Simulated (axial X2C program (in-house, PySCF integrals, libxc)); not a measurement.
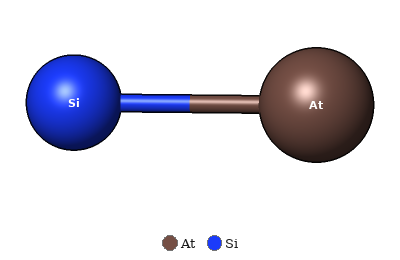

*The molecule at the reference distance of 2.561 Å.*

## Run report: AtSi, relativistic diatomic calculation

- system: AtSi, single determinant with Ω = 1/2.
- method: PBE0, two-component X2C with atomic mean-field Coulomb and Gaunt terms, At dyall-cv3z, Si dyall-v3z (cores contracted) (axial X2C program (in-house, PySCF integrals, libxc))

**Input file**
```
{"zs": [85, 14], "q": 0, "bas": ["dyall-cv3z", "dyall-v3z"], "levels": ["PBE0", "HF", "BHandHLYP"], "cc": true, "r0": 2.63, "thr": -1.0, "nmax": 90, "npts": 10, "nst": 2, "ntry": 6}
```

The line is the task of a batch: nuclear charges, charge, bases, the levels to run, a first guess of the distance and further settings. This report covers PBE0 with spin-orbit coupling. The log is that of the reference distance 2.561 Å, started from orbitals converged before.

Hardware: 1 CPU thread, shared host.

Launched within a batch (the task file carries these settings):
```bash
python <driver script> task.json out
```

**Output**
```
two-component X2C + atomic mean field  PBE0
basis functions 194  fitting functions 1118  grid points 5081
iter        total energy     max residual
   1     -23174.639655663     6.68e-06
   2     -23174.639655667     5.24e-06
   3     -23174.639655668     3.08e-06
converged
one-electron -32099.34891782  Coulomb 9143.76398229  exact exchange -108.78483613  xc functional -333.15095010  nuclear repulsion 245.88866888  atomic mean-field constant -23.00760279
```

**The points of the curve**

| R (Å) | E (hartree) | dipole (D; origin at the first atom, positive when the second is positive) | highest filled (eV) | lowest empty (eV) |
| --- | --- | --- | --- | --- |
| 2.228 | −23174.610822 | −1.60 | −4.75 | −2.66 |
| 2.330 | −23174.627857 | −1.19 | −4.92 | −2.83 |
| 2.407 | −23174.635039 | −0.88 | −5.04 | −2.95 |
| 2.484 | −23174.638687 | −0.56 | −5.16 | −3.08 |
| 2.561 | −23174.639656 | −0.25 | −5.27 | −3.20 |
| 2.651 | −23174.638263 | 0.12 | −5.40 | −3.33 |
| 2.740 | −23174.634936 | 0.47 | −5.52 | −3.46 |
| 2.856 | −23174.628769 | 0.91 | −5.67 | −3.62 |
| 2.996 | −23174.619555 | 1.41 | −5.82 | −3.79 |
| 3.201 | −23174.604951 | 2.05 | −6.01 | −4.02 |

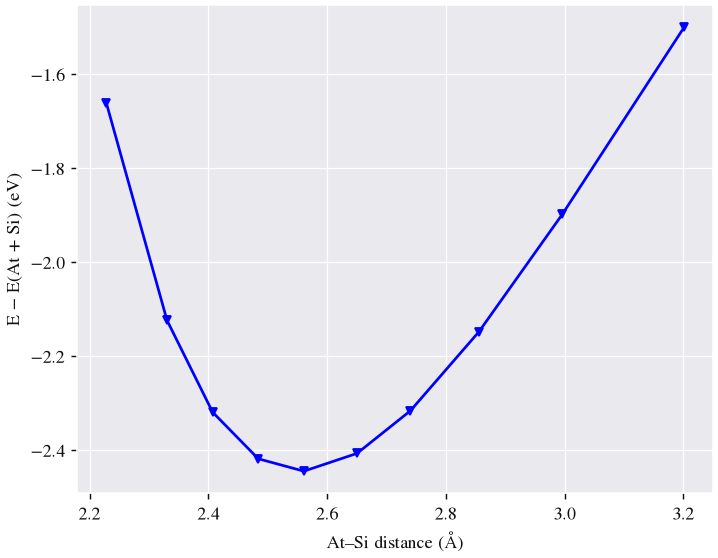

*Energy at 10 bond lengths, for one set of occupations held fixed; the line joins the points.*

A polynomial of degree 6 through 9 points gives rₑ = 2.556 Å, ωₑ = 322.5 cm⁻¹, ωₑxₑ = 1.0 cm⁻¹ and Bₑ = 0.1046 cm⁻¹. The minimum lies 2.45 eV below At + Si, each computed as one determinant at the same level.

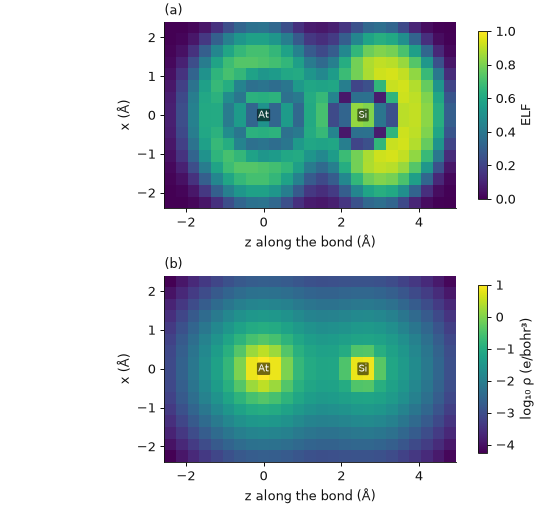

*(a) electron localisation function; (b) electron density on a logarithmic scale, in a plane that holds the axis, at 2.56 Å, on points 0.3 Å apart (one half computed, the other mirrored); the structure near the nuclei is finer than these points.*

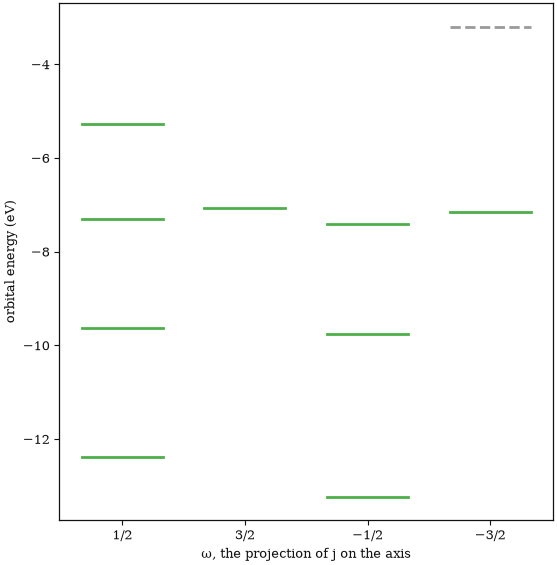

*Orbital energies near the frontier at 2.56 Å, filled (solid) and empty (dashed).*

The highest filled spinor (1/2; 85 % Si p, 10 % At p) lies at −5.27 eV, the lowest empty one (−3/2; 76 % Si p, 19 % At p) at −3.20 eV.

**Key numbers**

| quantity | value |
| --- | --- |
| outcome | converged |
| bond length rₑ | 2.556 Å |
| ωₑ | 322.5 cm⁻¹ |
| energy at the minimum | −23174.63966 hartree |
| depth below the fragments | 2.45 eV |
| wall time | 9.2 s |
